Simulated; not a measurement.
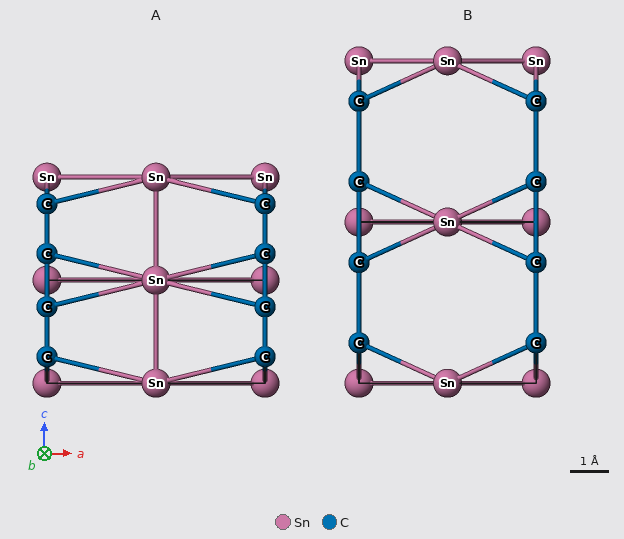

Two geometries of solid Sn₃C₂ (a generated structure, set up in P6/mmm) (coarse preliminary run), drawn at one scale. One is the start of a relaxation, the other its converged end. The picture is a ball-and-stick view of the cell of the calculation, repeated 1 × 1 × 2 with one cell outlined, seen along the b axis.

All numbers below come from DFT PBE, scalar-relativistic, plane waves, PAW. Settings: plane-wave cutoff 420 eV; k-point mesh 6 × 6 × 4; occupations gaussian; smearing width 0.1 eV; no spin polarisation; cell and atoms relaxed; force threshold 0.04 eV/Å; at most 70 steps.

Which geometry has the lower energy?

Answer. Structure A is the relaxed one. The energy falls by 1653 meV per atom in 16 accepted moves (19 points after the start). Largest force component: 0.38 eV/Å at the start, 0.013 eV/Å at the end. Pressure: 7.71 GPa at the start and 0.07 GPa at the end. The line search rejected the trial step at point 4 of the run, counted from 0. At 2 points the geometry stayed and the basis and grid were re-selected for the new cell (energy shift of 36.5 meV per atom at most each time). The largest moves relative to the cell, 0.021 Å, are those of C atoms. Sn stays in place. The volume changes by −3.1 %, with a = b 5.396 → 6.644 Å (+23.1 %), c 4.254 → 2.719 Å (−36.1 %). Near-neighbour distances that change, for instance: Sn–Sn 4.254 → 2.719 Å, C–C 2.121 → 1.314 Å, C–C 2.133 → 1.405 Å, Sn–Sn 2.698 → 3.322 Å. The space group stays P6/mmm (No. 191). The run took 2.9 min on 1 thread of AMD EPYC (Zen 3), on a shared host, peak memory 0.42 GiB.

Limits of the set-up: without a dispersion correction the spacing of layers or molecules that only dispersion holds together is unreliable.
